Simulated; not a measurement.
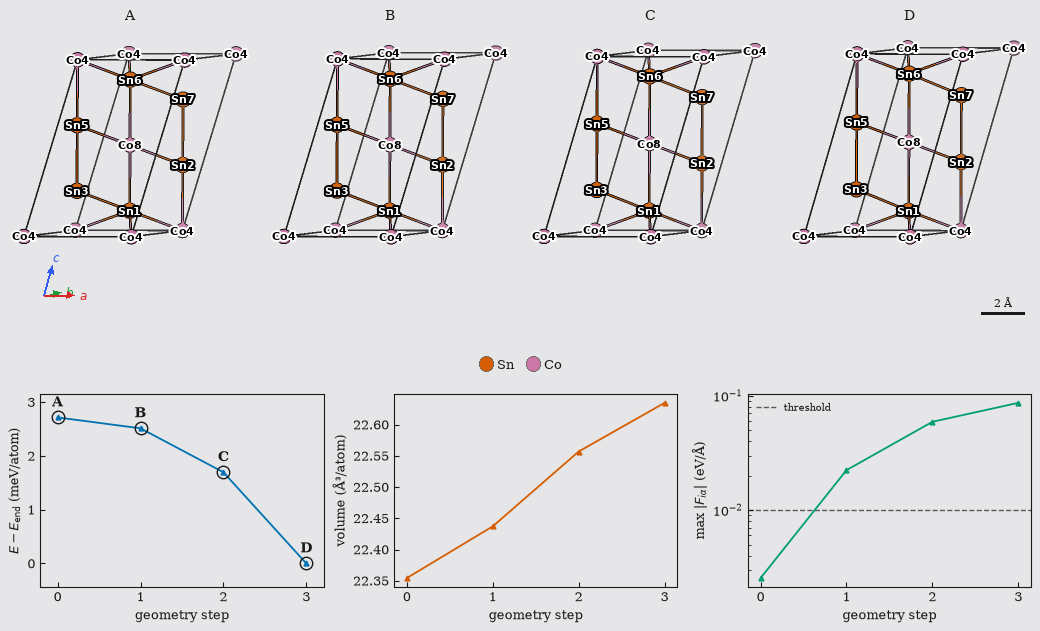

Frames of a relaxation of a crystal of CoSn3 (built on the BiF3 (D0_3) type), marked on the history of the run. The picture is a ball-and-stick view of the reduced cell, seen from a free direction. Lengths and directions refer to the drawn axes.

Case: antiferromagnetic, doubled cell, propagation vector (0, 0, 1/2).

Theory: DFT PBE, scalar-relativistic, plane waves, PAW.

Input file:
```yaml
crystal:
  lattice:
    - [0.0, 3.5491966044, 3.5491966044]
    - [3.5491966044, 0.0, 3.5491966044]
    - [7.0983932088, 7.0983932088, 0.0]
  atoms:
    - { symbol: Sn, position: [0.25, 0.25, 0.125] }
    - { symbol: Sn, position: [0.75, 0.75, 0.375] }
    - { symbol: Sn, position: [0.5, 0.5, 0.25] }
    - { symbol: Co, position: [0.0, 1.0, 1.0], spin: 2.0 }
    - { symbol: Sn, position: [0.25, 0.25, 0.625] }
    - { symbol: Sn, position: [0.75, 0.75, 0.875] }
    - { symbol: Sn, position: [0.5, 0.5, 0.75] }
    - { symbol: Co, position: [0.0, 1.0, 0.5], spin: -2.0 }
basis:
  ecutwfc: 420
kpoints:
  mp_grid: { grid: [10, 10, 5] }
hamiltonian:
  xc: pbe
scf:
  occupations: { method: gaussian, width: 0.1 }
  lower_state_search: "off"
output:
  forces: true
  stress: true
  eigenvalues: true
  populations: true
magnetization:
  spin_polarized: true
relax:
  adjacent_minimum: "off"
  f_tol: 0.01
  max_steps: 60
  cell: { stress_tol: 0.05 }
```

Launched with:
```bash
dft run input.yaml --threads 1 --pin off --max-ram 2560MiB --backend cpu --events-out ev --progress --plain --runs-dir out
```

### What happens along the run?

The run was cut off at its time limit before the relaxation converged, so the last structure is only a point on the way. The largest moves relative to the cell, 0.041 Å, are those of Sn1, Sn2, Sn5 and Sn6. Sn2 goes along [−1 −1 3]. Co stays in place. The drawn cell changes as follows: a = b 5.019 → 4.968 Å (−1.0 %), c 8.694 → 8.945 Å (+2.9 %), α 73.2° → 73.9°, β 73.2° → 73.9°; the volume changes by +1.3 %. Among the contacts that change: Co4–Sn5 3.074 → 3.218 Å, Sn1–Sn7 3.074 → 3.136 Å, Co4–Sn6 3.074 → 3.043 Å. The space group (tolerance 0.01 Å) goes from Fm-3m (No. 225) to R-3m (No. 166). Over 3 geometry steps the energy falls by 2.7 meV per atom. The largest force component goes from 0.0025 to 0.087 eV/Å. Pressure: 0.15 GPa at the start and −0.43 GPa at the end. From step 0 to 1: volume +0.4 %, energy −0.2 meV per atom. From step 1 to 2: Sn atoms move most (0.02 Å), volume +0.5 %, energy −0.8 meV per atom. From step 2 to 3: Sn atoms move most (0.02 Å), volume +0.3 %, energy −1.7 meV per atom.

```json
{"step": "0", "E − E(0), meV/atom": "0.00", "largest force component, eV/Å": "0.0025", "pressure, GPa": "0.15", "volume, Å³/atom": "22.354"}
{"step": "1", "E − E(0), meV/atom": "-0.20", "largest force component, eV/Å": "0.0224", "pressure, GPa": "-0.06", "volume, Å³/atom": "22.437"}
{"step": "2", "E − E(0), meV/atom": "-1.02", "largest force component, eV/Å": "0.0592", "pressure, GPa": "-0.31", "volume, Å³/atom": "22.557"}
{"step": "3", "E − E(0), meV/atom": "-2.72", "largest force component, eV/Å": "0.0867", "pressure, GPa": "-0.43", "volume, Å³/atom": "22.635"}
```

Time and hardware: the PBE cell relaxation behind this (8 atoms in its input) was stopped at its time limit after 15 min of wall time on one thread of AMD EPYC (Zen 3), with a peak memory of 1.1 GiB. The host was shared, so the time is rough. The program was a development build.
